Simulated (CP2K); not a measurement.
# CH3BO (SMILES B1CO1) at PM6

Aim: the energy change on altering one bond length of CH3BO at PM6, from 2 runs. 

The calculation is run with CP2K 2026.2.

5 further runs of the same task are left out: 5 set aside as unsound or not needed.

### 1 Starting point

The species is CH3BO (6 atoms), meant as a singlet with charge 0. SMILES: `B1CO1`. Geometry: relaxed at GFN2-xTB.

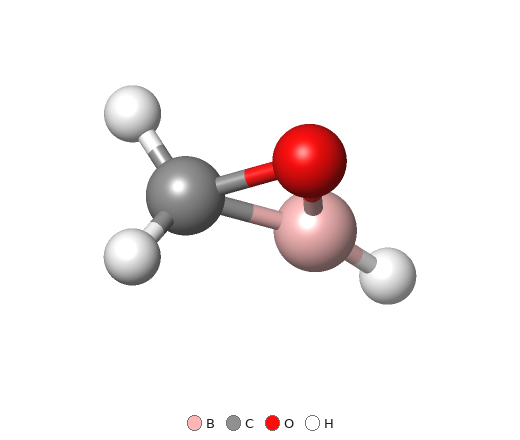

Viewed from a chosen angle; boron pink, carbon grey, oxygen red, hydrogen white.

### 2 The energy at PM6

mol.inp reads:

```
&GLOBAL
    PROJECT mol
    RUN_TYPE ENERGY
    PRINT_LEVEL MEDIUM
&END GLOBAL

&FORCE_EVAL
    METHOD Quickstep
    &DFT
        &QS
            METHOD PM6
            EPS_DEFAULT 1.0E-10
            &SE
                &COULOMB
                    CUTOFF [angstrom] 50
                    RC_RANGE [angstrom] 0
                &END COULOMB
                &EXCHANGE
                    CUTOFF [angstrom] 50
                    RC_RANGE [angstrom] 0
                &END EXCHANGE
            &END SE
        &END QS
        # cluster boundary conditions
        &POISSON
            PERIODIC NONE
            POISSON_SOLVER ANALYTIC
        &END POISSON
        &SCF
            SCF_GUESS ATOMIC
            EPS_SCF 1.0E-07
            MAX_SCF 50
            &OT
                MINIMIZER DIIS
                PRECONDITIONER FULL_ALL
            &END OT
            &OUTER_SCF
                EPS_SCF 1.0E-07
                MAX_SCF 10
            &END OUTER_SCF
        &END SCF
        &PRINT
            &MOMENTS
                PERIODIC F
                REFERENCE COM
                MAX_MOMENT 1
            &END MOMENTS
            &MO_CUBES
                NLUMO 3
                NHOMO -1
                WRITE_CUBE F
            &END MO_CUBES
            &HIRSHFELD OFF
            &END HIRSHFELD
        &END PRINT
    &END DFT
    # structure
    &SUBSYS
        &CELL
            ABC 10.8 10.1 10.2
            PERIODIC NONE
        &END CELL
        &COORD
            B      4.686930     4.805060     4.466250
            C      5.929670     5.354300     5.133980
            O      4.721400     6.087010     4.754800
            H      3.999880     4.012990     3.993740
            H      6.800120     5.681470     4.578880
            H      6.078990     5.334170     6.206260
        &END COORD
    &END SUBSYS
&END FORCE_EVAL
```

Command:

```
OMP_NUM_THREADS=1 cp2k.psmp -i mol.inp -o mol.out
```

The program printed:

```text
CP2K| version string:                                       CP2K version 2026.2
[...]
 GLOBAL| Method name                                                        CP2K
[...]
 GLOBAL| Run type                                                         ENERGY
[...]
                             - Atoms:                                          6
[...]
                             - Spherical basis functions:                     15
[...]
 Number of electrons:                                                         16
[...]
     1 OT DIIS     0.15E+00    0.0     0.39179448       -15.4561033463 -1.55E+01
[...]
     7 OT DIIS     0.15E+00    0.0     0.00000008       -18.7042180410 -4.39E-12
  *** SCF run converged in     7 steps ***
  Core-core repulsion energy [eV]:                            703.64355378346681
  Core Hamiltonian energy [eV]:                              -829.40694625995582
  Two-electron integral energy [eV]:                         -766.40852874877248
  Electronic energy [eV]:                                   -1212.61121063434211
  Total energy [eV]:                                         -508.96765685087519
  Atomic reference energy [eV]:                               508.26214728537832
  Heat of formation [kcal/mol]:                               -16.26943837002727
[...]
 SE_DIPOLE| Moment [Debye]         -0.31715968       1.20811961       0.11723279
 SE_DIPOLE| Derivative [a.u.]       0.00000000       0.00000000       0.00000000
 *** WARNING in qs_scf_post_se.F:140 :: Printing of MO cube files not ***
 *** implemented for Semi-Empirical method.                           ***
 ENERGY| Total FORCE_EVAL ( QS ) energy [hartree]            -18.704218041018329
[...]
```

Run time: 1.4 s. Hardware: 1 thread of Intel Xeon Platinum 8488C (Sapphire Rapids), shared host; peak memory 0.18 GiB.

### 3 The distorted shape

job.inp reads:

```
&force_eval
  method QS
  &dft
    charge 0
    multiplicity 1
    &qs
      method PM6
      eps_default 1.0E-10
      &se
        &coulomb
          cutoff [angstrom] 50
          rc_range [angstrom] 0
        &end coulomb
        &exchange
          cutoff [angstrom] 50
          rc_range [angstrom] 0
        &end exchange
      &end se
    &end qs
    &poisson
      periodic NONE
      poisson_solver ANALYTIC
    &end poisson
    &scf
      scf_guess ATOMIC
      eps_scf 1.0E-07
      max_scf 50
      &ot ON
        minimizer DIIS
        preconditioner FULL_ALL
      &end ot
      &outer_scf
        eps_scf 1.0E-07
        max_scf 10
      &end outer_scf
    &end scf
    &print
      &moments
        periodic F
        reference COM
        max_moment 1
      &end moments
      &mo_cubes
        nlumo 3
        nhomo -1
        write_cube F
      &end mo_cubes
      &hirshfeld OFF
      &end hirshfeld
    &end print
  &end dft
  &subsys
    &cell
      abc [angstrom] 10.9 10.2 10.3
      periodic NONE
    &end cell
    &coord
      B      4.771287     4.894668     4.539878
      C      6.014027     5.443908     5.207608
      O      4.805757     6.176618     4.828428
      H      4.015523     4.023381     4.020112
      H      6.884477     5.771078     4.652509
      H      6.163347     5.423778     6.279888
    &end coord
  &end subsys
&end force_eval

&global
  project job
  run_type ENERGY
  print_level MEDIUM
&end global
```

Command:

```
OMP_NUM_THREADS=1 cp2k.psmp -i job.inp > job.out 2>&1
```

The program printed:

```text
CP2K| version string:                                       CP2K version 2026.2
[...]
 GLOBAL| Method name                                                        CP2K
[...]
 GLOBAL| Run type                                                         ENERGY
[...]
                             - Atoms:                                          6
[...]
                             - Spherical basis functions:                     15
[...]
 Number of electrons:                                                         16
[...]
     1 OT DIIS     0.15E+00    0.0     0.38965213       -15.4980120796 -1.55E+01
[...]
     7 OT DIIS     0.15E+00    0.0     0.00000006       -18.6994250708 -2.94E-12
  *** SCF run converged in     7 steps ***
  Core-core repulsion energy [eV]:                            699.56330947460924
  Core Hamiltonian energy [eV]:                              -828.50266712120288
  Two-electron integral energy [eV]:                         -759.79575170291798
  Electronic energy [eV]:                                   -1208.40054297266192
  Total energy [eV]:                                         -508.83723349805263
  Atomic reference energy [eV]:                               508.26214728537832
  Heat of formation [kcal/mol]:                               -13.26180416557126
[...]
 SE_DIPOLE| Moment [Debye]         -0.24846191       1.27894782       0.16265915
 SE_DIPOLE| Derivative [a.u.]       0.00000000       0.00000000       0.00000000
 *** WARNING in qs_scf_post_se.F:140 :: Printing of MO cube files not ***
 *** implemented for Semi-Empirical method.                           ***
 ENERGY| Total FORCE_EVAL ( QS ) energy [hartree]            -18.699425070785352
[...]
```

Run time: 1.4 s. Hardware: 1 thread of Intel Xeon Platinum 8488C (Sapphire Rapids), shared host; peak memory 0.18 GiB.

### 4 Outcome

Level: PM6.

| quantity | value |
| --- | --- |
| first shape: total energy | -18.70422 Eh |
| first shape: dipole moment | 1.25 D |
| first shape: heat of formation | -16.3 kcal/mol |
| distorted shape: total energy | -18.69943 Eh |
| distorted shape: dipole moment | 1.31 D |
| distorted shape: heat of formation | -13.3 kcal/mol |
| energy change with the B1–H4 bond stretched from 1.150 to 1.265 Å | 0.130 eV |

**Reading.** With the B1–H4 bond stretched from 1.150 to 1.265 Å the energy rises by 0.13 eV (3.0 kcal/mol). The first shape isn't relaxed at this level, so the change isn't measured from a minimum.
